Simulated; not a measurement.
C$_{3}$H$_{9}$AlO (SMILES CC(C)[O][AlH2])

Input file:

```
crystal:
  periodic: [false, false, false]
  atoms:
    - {symbol: C, position_ang: [-1.229671, 0.390508, 1.166634]}
    - {symbol: C, position_ang: [0.178889, 0.141727, 0.661666]}
    - {symbol: C, position_ang: [0.401126, -1.315026, 0.302317]}
    - {symbol: O, position_ang: [0.439021, 0.998713, -0.418766]}
    - {symbol: Al, position_ang: [0.794707, 0.992871, -2.061957]}
    - {symbol: H, position_ang: [-1.367571, 1.447527, 1.399843]}
    - {symbol: H, position_ang: [-1.961122, 0.107928, 0.403810]}
    - {symbol: H, position_ang: [-1.429973, -0.194382, 2.067622]}
    - {symbol: H, position_ang: [0.882149, 0.412086, 1.461964]}
    - {symbol: H, position_ang: [1.420547, -1.480290, -0.054974]}
    - {symbol: H, position_ang: [-0.290776, -1.628673, -0.485174]}
    - {symbol: H, position_ang: [0.238484, -1.955974, 1.172131]}
    - {symbol: H, position_ang: [0.938483, 2.417878, -2.725396]}
    - {symbol: H, position_ang: [0.972805, -0.364391, -2.860822]}
basis:
  gaussian: {orbitals: def2-TZVPP}
hamiltonian: {xc: pbe0, dispersion: d4}
output: {orbitals: {seedname: orbitals}}
```

Launched as:

```sh
dft run in.yaml --threads 4 --pin off --events-out ev --progress --plain --max-ram 10444MiB
```

Geometry: PBE0-D4/def2-TZVP.

All numbers below come from RKS PBE0-D4/def2-TZVPP.

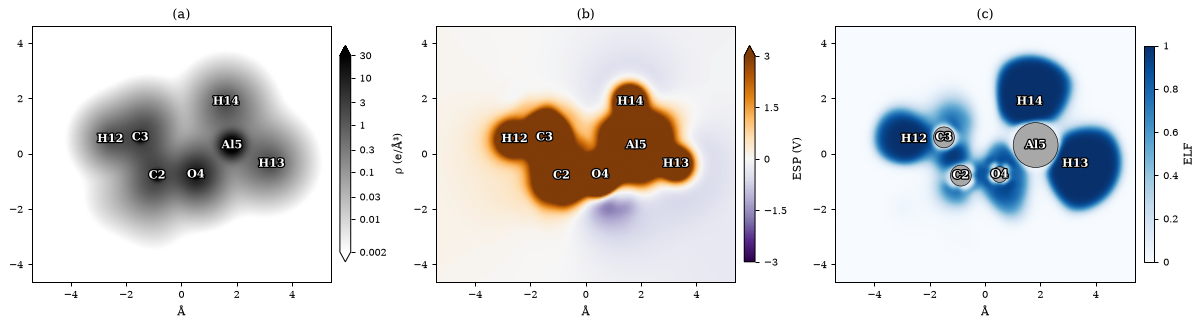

Figure 1. (a) electron density; (b) molecular electrostatic potential; (c) ELF on the plane of atoms H13, Al5 and H14. Grey discs cover the atomic cores in the ELF map.

### What does the map show?

The section cuts through C, O, Al and H sites.
C–O (1.40 Å): ρ at the midpoint is about 2.1 e/Å³, with its minimum of 1.8 e/Å³ about 0.5 Å from C; the ELF peaks at about 0.85 between the atoms: a shared but strongly polarised pair.
C–C (1.52 Å): the density is about 1.7 e/Å³ at the midpoint; the ELF peaks at about 0.95 between the atoms (localised, covalent bonding).
Al–O (1.68 Å): ρ is about 0.89 e/Å³ halfway; the ELF peaks at about 0.85 in the valence shell of O, 0.6 Å from its nucleus, and is about 0.45 at the midpoint.
C–H (1.09 Å): ρ at the midpoint is about 2 e/Å³; the ELF climbs to about 1 towards the hydrogen, as it does in any bond to H; an ordinary covalent bond to hydrogen.
Al–H (1.58 Å): ρ is about 0.57 e/Å³ halfway; the ELF climbs to about 1 towards the hydrogen.
The ELF also peaks beside O4, away from the bonds: lone-pair regions.
In this plane, outside the dense part of the molecule, the potential is most negative (−1.7 V) near O4.

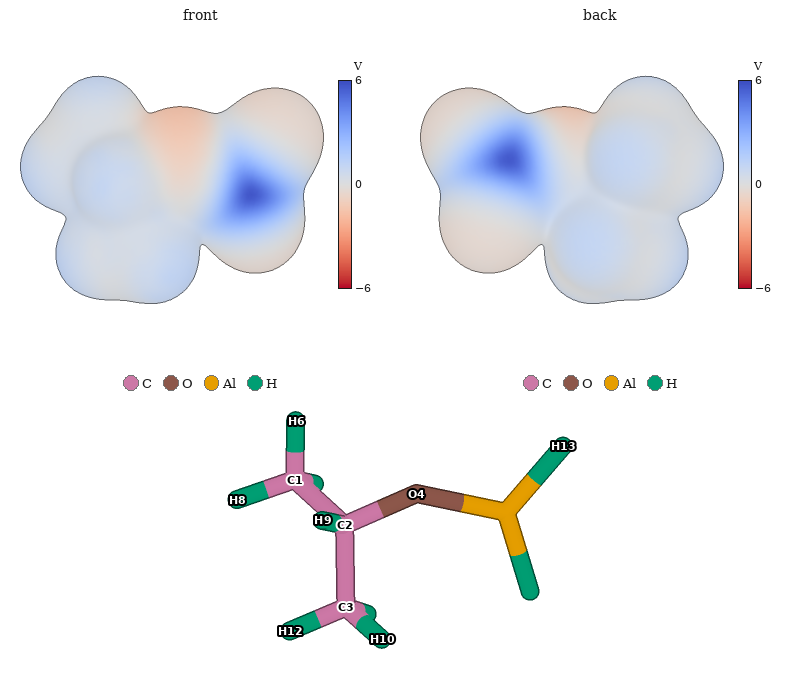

Figure 2. The molecular electrostatic potential painted on the density surface at 0.004 e/bohr³, seen from the front and from behind; the colour scale runs from red (negative) to blue (positive). The bare structure is drawn below in the same view.

### Describe the electrostatic potential map.

The most negative region (about −1.4 V, or −32 kcal/mol for a unit charge) lies over O4, the most positive (about +5.3 V, or +122 kcal/mol for a unit charge) over Al5. O4 is a likely acceptor of a hydrogen bond.

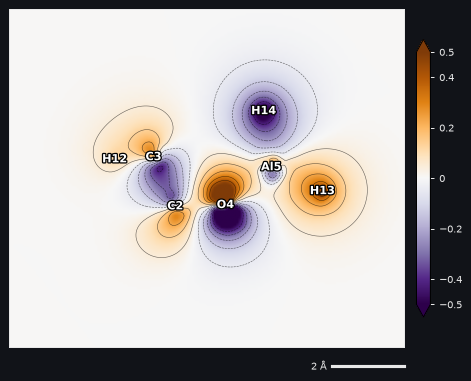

Figure 3. The HOMO on the plane of atoms H13, Al5 and H14 (values in Å⁻³ᐟ²; the overall sign is arbitrary).

### What is the character of this orbital?

Its weight (Hirshfeld) is mainly on O4 (about 35 %), H14 (about 20 %), Al5 (about 15 %), H13 (about 10 %), C2 (about 10 %) and C3 (about 5 %). Its energy is −7.82 eV.

Time and hardware: a run of the PBE0-D4/def2-TZVPP single point behind this (14 atoms in its input) took 3.9 s on 4 threads of Arm Neoverse V1. The host was shared, and the program was a development build.
